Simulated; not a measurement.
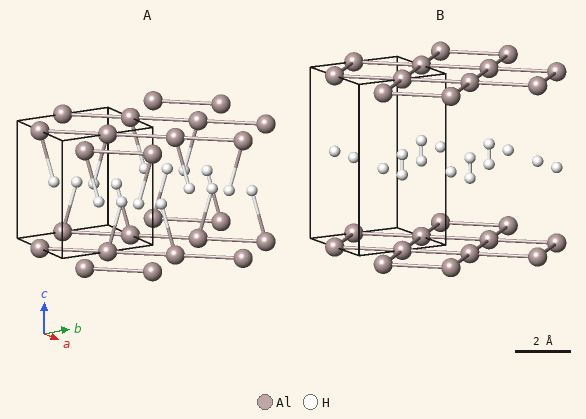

Two geometries of solid AlH$_{2}$ (a generated structure, set up in Cmme) (coarse preliminary run), drawn at one scale. One is the start of a relaxation, the other its converged end. Style: ball-and-stick. Shown: the cell of the calculation, repeated 2 × 2 × 1 with one cell outlined, slightly off an axis.

These are results of DFT PBE, scalar-relativistic, plane waves, PAW, not measurements. Settings: plane-wave cutoff 420 eV; k-point mesh 4 × 4 × 4; occupations gaussian; smearing width 0.1 eV; no spin polarisation; cell and atoms relaxed; force threshold 0.04 eV/Å; at most 70 steps.

**Which one is relaxed?**

Structure B is the relaxed one. The energy falls by 353 meV per atom in 18 accepted moves (22 points after the start). The largest force component goes from 0.74 to 0.025 eV/Å. The pressure goes from −4.67 to 0.06 GPa. The line search rejected the trial steps at points 2, 10 of the run, counted from 0. The SCF was repeated twice at an unchanged geometry on a basis and grid sized afresh for the cell, which shifted the energy by 10.7 meV per atom at most. The largest moves relative to the cell, 0.54 Å, are those of H atoms. Al stays in place. The volume changes by +21.6 %, with a = b 4.229 → 3.807 Å (−10.0 %), c 4.410 → 6.421 Å (+45.6 %), γ 104.9° → 95.0°. Near-neighbour distances that change, for instance: Al–H 1.963 → 2.831 Å, Al–Al 3.354 → 2.806 Å, H–H 1.237 → 0.759 Å. New near contacts form: H–H (1.24 → 0.76 Å). The space group (tolerance 0.01 Å) goes from Cmme (No. 67) to Pmmm (No. 47). Cost: 24 s on 1 thread of Arm Neoverse V2 (shared host), peak memory 0.32 GiB.

Limits of the set-up: the k-point mesh may be coarse for a cell with partly filled bands.
